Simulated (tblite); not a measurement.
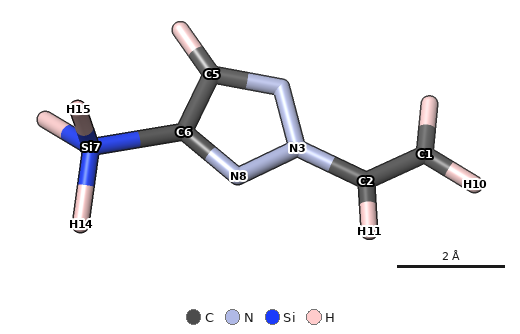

Fig. 1: The structure as given in the input (stick view, seen at a tilt; atoms are numbered from 1 in the order of the input). Bond lengths as drawn: C–C 1.30 to 1.38 Å, C–H 1.08 to 1.10 Å, C–N 1.33 to 1.43 Å, C–Si 1.83 Å, H–Si 1.46 to 1.48 Å and N–N 1.31 to 1.34 Å.

## C$_{4}$H$_{7}$N$_{3}$Si: geometry relaxation

- system: C$_{4}$H$_{7}$N$_{3}$Si, SMILES C=Cn1ncc([SiH3])n1
- method: GFN2-xTB geometry optimisation, gas phase (tblite 0.8.0)

Input file:
```
{"job": {"kind": "relax", "xc": "GFN2-xTB", "basis": "xTB"}, "charge": 0, "multiplicity": 1}
C     -3.292100    -0.199800    -0.297500
C     -2.189800     0.418500    -0.585000
N     -0.888400     0.022600    -0.128600
N     -0.593200    -1.008800     0.630000
C      0.717200    -1.049700     0.843100
C      1.248400     0.025200     0.152700
Si     3.000100     0.537500     0.028600
N      0.238800     0.685400    -0.435000
H     -3.389300    -1.091600     0.316000
H     -4.230600     0.212600    -0.703300
H     -2.241100     1.302500    -1.207200
H      1.302700    -1.758300     1.411000
H      3.808700    -0.695700    -0.012400
H      3.168900     1.244000    -1.242600
H      3.335200     1.363600     1.208300
```

The first line tells a small driver script what to run in tblite; the rest is the geometry in Å.

Run as:
```bash
OMP_NUM_THREADS=1 python <driver script> task.json out
```

The program's output:
```
step      E/eV     max force
  0    -614.13029    2.470
  1    -614.28572    2.166
  2    -614.36148    0.845
  3    -614.40729    0.744
  4    -614.45353    0.702
  5    -614.47754    0.408
  6    -614.49284    0.341
  7    -614.50205    0.211
  8    -614.50720    0.168
  9    -614.50997    0.126
 10    -614.51226    0.170
 11    -614.51511    0.183
 12    -614.51861    0.141
 13    -614.52145    0.137
 14    -614.52286    0.099
 15    -614.52355    0.072
 16    -614.52430    0.088
 17    -614.52519    0.103
 18    -614.52607    0.104
 19    -614.52683    0.079
 20    -614.52746    0.068
 21    -614.52793    0.082
 22    -614.52828    0.055
 23    -614.52850    0.041
 24    -614.52865    0.034
 25    -614.52883    0.056
 26    -614.52904    0.062
 27    -614.52925    0.041
 28    -614.52940    0.029
 29    -614.52948    0.025
 30    -614.52952    0.021
 31    -614.52956    0.016
 32    -614.52958    0.012
 33    -614.52959    0.008
```

Trajectory as extended XYZ (Å, eV, eV/Å), 15 of the 34 frames kept, from step=0 to step=33:
```
15
Properties=species:S:1:pos:R:3:forces:R:3 step=0 energy=-614.13029
C    -3.2921   -0.1998   -0.2975   -2.1780  -0.8260   0.3190
C    -2.1898    0.4185   -0.5850    2.4500   0.2400   0.2010
N    -0.8884    0.0226   -0.1286    1.3040   0.4740  -0.1490
N    -0.5932   -1.0088    0.6300   -1.2700  -1.6550   1.0330
C     0.7172   -1.0497    0.8431   -0.9550   0.1580  -0.3420
C     1.2484    0.0252    0.1527   -1.0250   1.0820  -0.7590
Si    3.0001    0.5375    0.0286    1.0400   0.4080  -0.2020
N     0.2388    0.6854   -0.4350   -0.0920   0.2030  -0.2460
H    -3.3893   -1.0916    0.3160    0.2300   0.3070  -0.1920
H    -4.2306    0.2126   -0.7033    0.5800  -0.3990   0.3290
H    -2.2411    1.3025   -1.2072    0.6740  -0.0480   0.1150
H     1.3027   -1.7583    1.4110   -0.7610   0.0180  -0.1080
H     3.8087   -0.6957   -0.0124   -0.0540   0.1180   0.1040
H     3.1689    1.2440   -1.2426    0.0560   0.0630   0.1070
H     3.3352    1.3636    1.2083    0.0020  -0.1430  -0.2110
15
Properties=species:S:1:pos:R:3:forces:R:3 step=2 energy=-614.36148
C    -3.3087   -0.2032   -0.2965    0.5800  -0.0290   0.1150
C    -2.1561    0.4074   -0.5714    0.1470  -0.0240   0.0670
N    -0.8634    0.0278   -0.1287   -0.5370  -0.4420   0.2340
N    -0.6217   -1.0435    0.6518   -0.0550   0.2500  -0.1580
C     0.6894   -1.0466    0.8344   -0.3110   0.0820  -0.1410
C     1.2307    0.0507    0.1362    0.1160   0.0580   0.0290
Si    3.0235    0.5469    0.0235    0.0230   0.0280  -0.0760
N     0.2334    0.6936   -0.4440   -0.3120   0.1250  -0.1710
H    -3.3840   -1.0883    0.3142    0.1060   0.0700  -0.0380
H    -4.2215    0.2042   -0.6969    0.0520  -0.0820   0.0460
H    -2.2199    1.3011   -1.2036    0.6760  -0.3710   0.3450
H     1.2793   -1.7561    1.4065   -0.6880   0.1600  -0.2010
H     3.8076   -0.6927   -0.0093    0.0170   0.0290   0.0850
H     3.1712    1.2468   -1.2408    0.1140   0.1670  -0.0750
H     3.3357    1.3601    1.2028    0.0700  -0.0220  -0.0620
15
Properties=species:S:1:pos:R:3:forces:R:3 step=5 energy=-614.47754
C    -3.2794   -0.2048   -0.2894   -0.3480  -0.1930   0.0910
C    -2.1328    0.3935   -0.5552   -0.1540   0.1210  -0.1120
N    -0.8819    0.0065   -0.1165    0.0480   0.1910  -0.1250
N    -0.6468   -1.0431    0.6505    0.0520   0.0580  -0.0500
C     0.6565   -1.0291    0.8139    0.2710   0.0300   0.0700
C     1.2165    0.0702    0.1257   -0.1870  -0.0760  -0.0520
Si    3.0298    0.5536    0.0113   -0.3390  -0.0400  -0.0650
N     0.1988    0.6957   -0.4545    0.0150  -0.0910   0.0960
H    -3.3670   -1.0859    0.3144    0.1520  -0.1240   0.1120
H    -4.2015    0.1889   -0.6858    0.1110  -0.0070   0.0140
H    -2.1345    1.2733   -1.1732    0.3510   0.1920  -0.0810
H     1.1982   -1.7462    1.3889   -0.1240  -0.2030   0.1210
H     3.8092   -0.6887    0.0015   -0.0070   0.0230   0.0390
H     3.1858    1.2670   -1.2480    0.0990   0.1030  -0.0250
H     3.3446    1.3571    1.1942    0.0590   0.0160  -0.0320
15
Properties=species:S:1:pos:R:3:forces:R:3 step=7 energy=-614.50205
C    -3.2827   -0.2132   -0.2832    0.1320   0.0500  -0.0220
C    -2.1385    0.3947   -0.5562   -0.1140  -0.0140  -0.0130
N    -0.8875    0.0084   -0.1184    0.0000   0.0080   0.0040
N    -0.6476   -1.0382    0.6469   -0.0660  -0.0550   0.0350
C     0.6567   -1.0233    0.8118   -0.0150  -0.1680   0.1260
C     1.2067    0.0702    0.1212    0.0020   0.0200  -0.0590
Si    3.0122    0.5535    0.0040   -0.0060   0.0480  -0.0410
N     0.1880    0.6945   -0.4547    0.1000   0.1170  -0.0670
H    -3.3530   -1.0938    0.3220    0.1140  -0.1160   0.1030
H    -4.1924    0.1847   -0.6827   -0.1690   0.0170  -0.0370
H    -2.0894    1.2766   -1.1692    0.0570   0.1700  -0.1050
H     1.1682   -1.7564    1.3919    0.0190  -0.1650   0.1180
H     3.8085   -0.6854    0.0069   -0.0920   0.0910   0.0130
H     3.1960    1.2789   -1.2511    0.0460   0.0310   0.0550
H     3.3504    1.3567    1.1889   -0.0080  -0.0350  -0.1110
15
Properties=species:S:1:pos:R:3:forces:R:3 step=9 energy=-614.50997
C    -3.2832   -0.2158   -0.2815    0.0800   0.0640  -0.0390
C    -2.1427    0.3983   -0.5595    0.0570   0.0290  -0.0120
N    -0.8892    0.0105   -0.1195   -0.0140  -0.0170   0.0200
N    -0.6486   -1.0378    0.6468   -0.0920   0.0030   0.0080
C     0.6556   -1.0278    0.8160   -0.0340  -0.0860   0.0310
C     1.2035    0.0684    0.1184    0.0490  -0.0530   0.0370
Si    3.0052    0.5558   -0.0005    0.0620   0.0420  -0.0240
N     0.1887    0.6974   -0.4565    0.0210  -0.0490   0.0150
H    -3.3417   -1.1009    0.3289    0.0990   0.0710  -0.0310
H    -4.1967    0.1832   -0.6826   -0.0650  -0.0740   0.0410
H    -2.0727    1.2857   -1.1728   -0.0660   0.0000  -0.0040
H     1.1604   -1.7692    1.3997   -0.0320  -0.0160   0.0100
H     3.8032   -0.6796    0.0093   -0.0760   0.0520  -0.0010
H     3.2019    1.2848   -1.2495    0.0290   0.0380   0.0200
H     3.3519    1.3551    1.1816   -0.0170  -0.0030  -0.0680
15
Properties=species:S:1:pos:R:3:forces:R:3 step=12 energy=-614.51861
C    -3.2755   -0.2095   -0.2856   -0.0860  -0.0300   0.0130
C    -2.1384    0.4078   -0.5656    0.0330   0.0540  -0.0210
N    -0.8899    0.0115   -0.1183    0.0320   0.0240  -0.0160
N    -0.6597   -1.0383    0.6496    0.0150   0.0070   0.0040
C     0.6454   -1.0416    0.8217    0.0280   0.0410  -0.0260
C     1.2048    0.0546    0.1229   -0.0390  -0.0880   0.0470
Si    3.0032    0.5639   -0.0096   -0.1240  -0.0360  -0.0020
N     0.1942    0.6900   -0.4542    0.0290  -0.1050   0.0640
H    -3.3123   -1.0948    0.3299    0.0710   0.1040  -0.0630
H    -4.2079    0.1681   -0.6744    0.1080  -0.0680   0.0580
H    -2.0662    1.2959   -1.1780   -0.0520  -0.0170   0.0030
H     1.1460   -1.7861    1.4099   -0.0880   0.0470  -0.0480
H     3.7873   -0.6681    0.0111    0.0550  -0.1050  -0.0240
H     3.2132    1.2989   -1.2466    0.0050   0.0660  -0.0710
H     3.3514    1.3557    1.1653    0.0120   0.1050   0.0810
15
Properties=species:S:1:pos:R:3:forces:R:3 step=14 energy=-614.52286
C    -3.2705   -0.2054   -0.2881    0.0200  -0.0150   0.0210
C    -2.1351    0.4147   -0.5691   -0.0110   0.0130   0.0000
N    -0.8897    0.0121   -0.1177    0.0120   0.0130  -0.0140
N    -0.6667   -1.0382    0.6515   -0.0020  -0.0010  -0.0040
C     0.6384   -1.0485    0.8240   -0.0140   0.0090   0.0090
C     1.2048    0.0421    0.1279   -0.0220  -0.0040  -0.0140
Si    2.9964    0.5671   -0.0152   -0.0150  -0.0280   0.0260
N     0.1983    0.6812   -0.4506    0.0110   0.0140  -0.0130
H    -3.2897   -1.0861    0.3277    0.0420  -0.0300   0.0250
H    -4.2097    0.1551   -0.6664    0.0400   0.0120  -0.0070
H    -2.0641    1.3011   -1.1808   -0.0250   0.0290  -0.0260
H     1.1308   -1.7938    1.4132   -0.0370  -0.0210   0.0050
H     3.7806   -0.6669    0.0108    0.0530  -0.0760  -0.0360
H     3.2203    1.3115   -1.2486   -0.0390   0.0100  -0.0160
H     3.3516    1.3620    1.1594   -0.0140   0.0750   0.0440
15
Properties=species:S:1:pos:R:3:forces:R:3 step=16 energy=-614.52430
C    -3.2680   -0.2054   -0.2873    0.0570  -0.0020   0.0140
C    -2.1345    0.4175   -0.5700   -0.0070   0.0010  -0.0010
N    -0.8893    0.0132   -0.1186   -0.0090   0.0070  -0.0080
N    -0.6686   -1.0378    0.6515   -0.0260   0.0210  -0.0170
C     0.6361   -1.0497    0.8251   -0.0320  -0.0080   0.0060
C     1.2041    0.0385    0.1286    0.0180   0.0210  -0.0150
Si    2.9943    0.5659   -0.0145    0.0830  -0.0070   0.0280
N     0.1998    0.6796   -0.4505    0.0010   0.0310  -0.0280
H    -3.2815   -1.0855    0.3284    0.0300  -0.0470   0.0370
H    -4.2071    0.1526   -0.6648    0.0000   0.0200  -0.0150
H    -2.0664    1.3037   -1.1829   -0.0130   0.0140  -0.0110
H     1.1248   -1.7965    1.4140   -0.0160  -0.0360   0.0210
H     3.7826   -0.6717    0.0081    0.0040   0.0090  -0.0300
H     3.2189    1.3148   -1.2500   -0.0530  -0.0340   0.0470
H     3.3504    1.3687    1.1609   -0.0360   0.0110  -0.0280
15
Properties=species:S:1:pos:R:3:forces:R:3 step=19 energy=-614.52683
C    -3.2593   -0.2068   -0.2836   -0.0130  -0.0110   0.0020
C    -2.1328    0.4246   -0.5730    0.0130  -0.0050  -0.0090
N    -0.8882    0.0181   -0.1224    0.0190   0.0280  -0.0140
N    -0.6759   -1.0337    0.6491    0.0080   0.0350  -0.0170
C     0.6283   -1.0530    0.8275    0.0110   0.0110  -0.0240
C     1.2052    0.0326    0.1294    0.0210  -0.0060   0.0240
Si    2.9992    0.5622   -0.0098   -0.0120  -0.0150   0.0080
N     0.2047    0.6786   -0.4527    0.0360  -0.0050   0.0050
H    -3.2594   -1.0884    0.3337    0.0030   0.0210  -0.0110
H    -4.2006    0.1482   -0.6618    0.0100  -0.0250   0.0250
H    -2.0726    1.3107   -1.1886    0.0050  -0.0220   0.0200
H     1.1088   -1.8065    1.4180   -0.0330   0.0220  -0.0150
H     3.7865   -0.6786   -0.0014   -0.0080   0.0640  -0.0020
H     3.2090    1.3169   -1.2455   -0.0370  -0.0480   0.0510
H     3.3428    1.3829    1.1591   -0.0220  -0.0450  -0.0440
15
Properties=species:S:1:pos:R:3:forces:R:3 step=21 energy=-614.52793
C    -3.2551   -0.2078   -0.2819   -0.0070  -0.0020  -0.0060
C    -2.1314    0.4270   -0.5748    0.0180  -0.0040  -0.0040
N    -0.8865    0.0222   -0.1250    0.0320   0.0210  -0.0110
N    -0.6790   -1.0295    0.6469    0.0180   0.0080  -0.0070
C     0.6248   -1.0539    0.8270    0.0110   0.0090  -0.0070
C     1.2071    0.0299    0.1311   -0.0130  -0.0120   0.0110
Si    3.0006    0.5598   -0.0074   -0.0800  -0.0190  -0.0020
N     0.2093    0.6785   -0.4538    0.0300   0.0090   0.0060
H    -3.2489   -1.0888    0.3358   -0.0060   0.0170  -0.0100
H    -4.1976    0.1444   -0.6587   -0.0030  -0.0280   0.0270
H    -2.0739    1.3127   -1.1898    0.0030  -0.0010   0.0030
H     1.0988   -1.8100    1.4192   -0.0180   0.0200  -0.0110
H     3.7874   -0.6767   -0.0055    0.0310   0.0100   0.0100
H     3.2021    1.3146   -1.2397   -0.0200  -0.0100  -0.0180
H     3.3378    1.3857    1.1548    0.0030  -0.0190   0.0190
15
Properties=species:S:1:pos:R:3:forces:R:3 step=24 energy=-614.52865
C    -3.2517   -0.2083   -0.2815    0.0160   0.0040  -0.0030
C    -2.1291    0.4282   -0.5763   -0.0040   0.0100  -0.0070
N    -0.8832    0.0262   -0.1276   -0.0120  -0.0030  -0.0020
N    -0.6798   -1.0259    0.6444   -0.0130  -0.0040  -0.0070
C     0.6231   -1.0539    0.8264   -0.0130  -0.0060   0.0090
C     1.2075    0.0277    0.1327   -0.0020   0.0060  -0.0060
Si    2.9963    0.5568   -0.0059    0.0280   0.0110  -0.0070
N     0.2141    0.6800   -0.4544   -0.0140   0.0090  -0.0010
H    -3.2433   -1.0882    0.3367    0.0030  -0.0060   0.0050
H    -4.1965    0.1398   -0.6545   -0.0100  -0.0090   0.0090
H    -2.0749    1.3140   -1.1905    0.0030   0.0140  -0.0120
H     1.0919   -1.8108    1.4193    0.0120  -0.0100   0.0120
H     3.7915   -0.6744   -0.0070    0.0220   0.0060   0.0150
H     3.1949    1.3117   -1.2381   -0.0190  -0.0020  -0.0280
H     3.3348    1.3851    1.1543    0.0020  -0.0200   0.0230
15
Properties=species:S:1:pos:R:3:forces:R:3 step=26 energy=-614.52904
C    -3.2489   -0.2084   -0.2816   -0.0130  -0.0040   0.0060
C    -2.1279    0.4301   -0.5780   -0.0200   0.0140  -0.0100
N    -0.8820    0.0284   -0.1294   -0.0270  -0.0080   0.0020
N    -0.6813   -1.0244    0.6424   -0.0120  -0.0020  -0.0020
C     0.6212   -1.0543    0.8269   -0.0030   0.0010  -0.0050
C     1.2071    0.0268    0.1332    0.0170   0.0050   0.0060
Si    2.9954    0.5560   -0.0057    0.0600   0.0150  -0.0050
N     0.2159    0.6817   -0.4545   -0.0140  -0.0190   0.0070
H    -3.2400   -1.0880    0.3374    0.0190   0.0000   0.0000
H    -4.1969    0.1361   -0.6509    0.0050   0.0020   0.0000
H    -2.0754    1.3162   -1.1923    0.0030   0.0050  -0.0070
H     1.0893   -1.8118    1.4204    0.0010   0.0040   0.0000
H     3.7968   -0.6729   -0.0062    0.0030   0.0230   0.0120
H     3.1888    1.3098   -1.2408   -0.0160  -0.0100  -0.0040
H     3.3336    1.3827    1.1572   -0.0020  -0.0260   0.0000
15
Properties=species:S:1:pos:R:3:forces:R:3 step=28 energy=-614.52940
C    -3.2467   -0.2085   -0.2814   -0.0250  -0.0020   0.0070
C    -2.1279    0.4327   -0.5802   -0.0130   0.0030   0.0000
N    -0.8822    0.0303   -0.1311   -0.0080  -0.0070   0.0030
N    -0.6834   -1.0232    0.6403    0.0050  -0.0040   0.0070
C     0.6189   -1.0546    0.8270    0.0090   0.0070  -0.0120
C     1.2075    0.0261    0.1339    0.0080   0.0000   0.0090
Si    2.9974    0.5560   -0.0061    0.0070   0.0020   0.0000
N     0.2170    0.6824   -0.4543    0.0000  -0.0210   0.0030
H    -3.2350   -1.0879    0.3382    0.0290   0.0040  -0.0020
H    -4.1973    0.1321   -0.6470    0.0020   0.0120  -0.0100
H    -2.0753    1.3190   -1.1946   -0.0040  -0.0040  -0.0010
H     1.0862   -1.8127    1.4215   -0.0110   0.0160  -0.0120
H     3.8025   -0.6697   -0.0044    0.0030   0.0130   0.0050
H     3.1816    1.3076   -1.2440   -0.0060  -0.0060   0.0050
H     3.3324    1.3784    1.1602    0.0040  -0.0110  -0.0030
15
Properties=species:S:1:pos:R:3:forces:R:3 step=31 energy=-614.52956
C    -3.2473   -0.2083   -0.2809    0.0050   0.0070  -0.0010
C    -2.1288    0.4334   -0.5806    0.0040  -0.0050   0.0050
N    -0.8829    0.0301   -0.1314    0.0030  -0.0020  -0.0010
N    -0.6839   -1.0232    0.6402    0.0010  -0.0010   0.0010
C     0.6185   -1.0543    0.8263   -0.0010  -0.0020   0.0040
C     1.2080    0.0261    0.1346   -0.0090   0.0010  -0.0080
Si    2.9981    0.5561   -0.0063   -0.0150  -0.0040   0.0030
N     0.2170    0.6814   -0.4543   -0.0040   0.0070  -0.0080
H    -3.2306   -1.0876    0.3384    0.0100   0.0020   0.0000
H    -4.1977    0.1320   -0.6466   -0.0050   0.0050  -0.0040
H    -2.0755    1.3195   -1.1954   -0.0060  -0.0060   0.0020
H     1.0843   -1.8120    1.4210    0.0050  -0.0060   0.0040
H     3.8050   -0.6676   -0.0033    0.0070   0.0000   0.0010
H     3.1787    1.3064   -1.2449   -0.0010   0.0010   0.0010
H     3.3326    1.3760    1.1612    0.0070   0.0010   0.0030
15
Properties=species:S:1:pos:R:3:forces:R:3 step=33 energy=-614.52959
C    -3.2475   -0.2078   -0.2807    0.0040   0.0010  -0.0010
C    -2.1288    0.4334   -0.5805    0.0010   0.0000  -0.0010
N    -0.8829    0.0300   -0.1315   -0.0030  -0.0010  -0.0020
N    -0.6839   -1.0232    0.6402   -0.0040   0.0010  -0.0010
C     0.6185   -1.0543    0.8262   -0.0030  -0.0020   0.0030
C     1.2076    0.0261    0.1343   -0.0030  -0.0010  -0.0060
Si    2.9975    0.5558   -0.0060    0.0020   0.0000   0.0020
N     0.2168    0.6814   -0.4548   -0.0050   0.0020  -0.0040
H    -3.2287   -1.0874    0.3384   -0.0010   0.0030  -0.0010
H    -4.1981    0.1323   -0.6468    0.0030  -0.0010   0.0030
H    -2.0762    1.3192   -1.1956   -0.0010  -0.0020   0.0010
H     1.0842   -1.8120    1.4211    0.0060  -0.0040   0.0030
H     3.8064   -0.6670   -0.0029    0.0010   0.0030   0.0000
H     3.1776    1.3060   -1.2450   -0.0010   0.0000   0.0040
H     3.3330    1.3754    1.1618    0.0030   0.0000  -0.0020
```

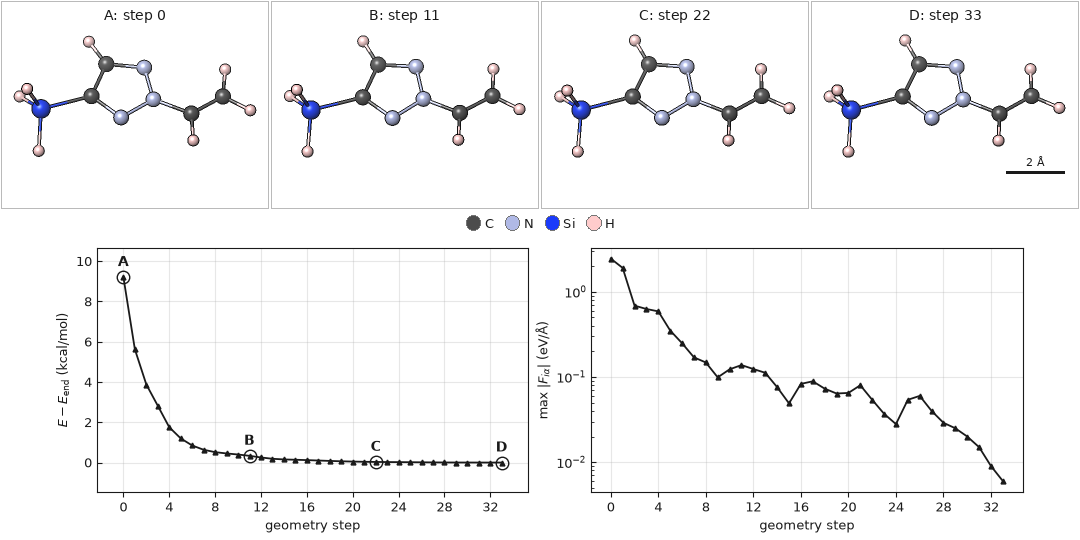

Fig. 2: Frames of the relaxation (ball-and-stick view, seen at a tilt) above the curves, on which the letters mark them (steps are counted from 0).

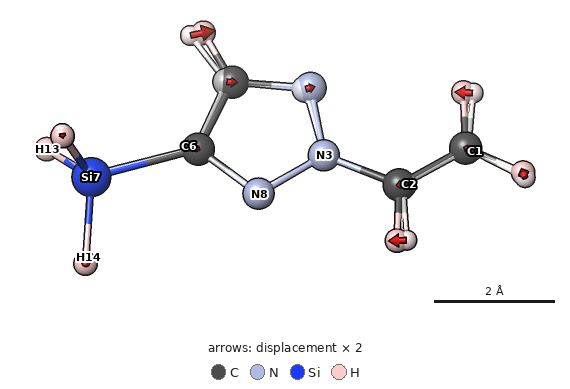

Fig. 3: Start (faint) and end (solid) with the displacements as red arrows, magnified 2 times (ball-and-stick view, seen at a tilt). The two geometries are laid on each other by the best rigid fit. H12 moves most after the best rigid fit: 0.22 Å. By element the largest moves are H 0.22 Å, C 0.10 Å, N 0.09 Å, Si 0.04 Å. Distances before and after: C2–N3 1.435 → 1.384 Å, C6–Si7 1.829 → 1.872 Å, C1–H10 1.103 → 1.074 Å, C5–C6 1.384 → 1.412 Å. Among the angles that change: N4–C5–H12 129.7° → 121.7°, C1–C2–H11 118.5° → 124.6°, C2–C1–H9 126.3° → 120.8°. The energy falls by 9.21 kcal/mol in 33 geometry steps. Largest force component: 2.5 eV/Å at the start, 0.006 eV/Å at the end. (Atoms are counted from 1 in the order of the input.)

Summary:

| quantity | value |
| --- | --- |
| outcome | converged |
| total energy | −614.5296 eV |
| hardware | 1 CPU thread, shared host |
| peak memory | 0.18 GiB |

Timing: the GFN2-xTB geometry optimisation behind this (15 atoms in its input) needed 0.34 s (wall time) on one thread of Arm Neoverse N1. The machine was shared with other jobs, which can slow a run.
